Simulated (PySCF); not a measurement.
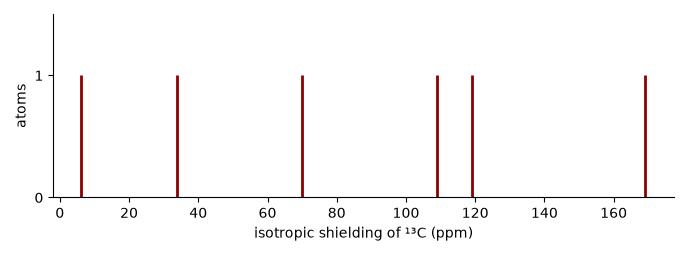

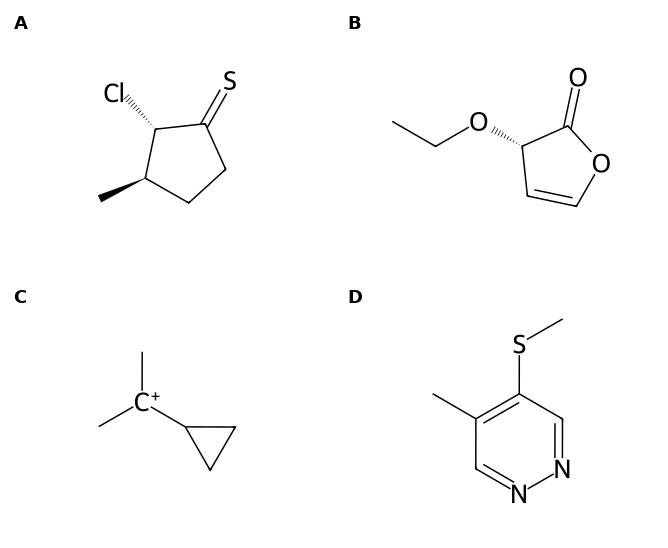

The sticks are computed shieldings of one of the molecules, for one fixed geometry (GFN2-xTB) with near-equal lines merged to their mean. Low shielding means a high chemical shift. Method: GIAO PBE0/pcSseg-1 NMR shielding, non-relativistic, gas phase (PySCF 2.14.0).

**Which molecule gives this pattern?**

B, `CCO[C@H]1C=COC1=O`. Its 6 C atoms give lines at 6.2, 33.8, 69.9, 108.9, 119.0, 169.2 ppm.

Run times: 4 timed runs behind this (PBE0/pcSseg-1 NMR shielding) took 22 to 31 s of wall time each, on one thread of various Arm Neoverse and Intel Xeon processors. Shared hosts.
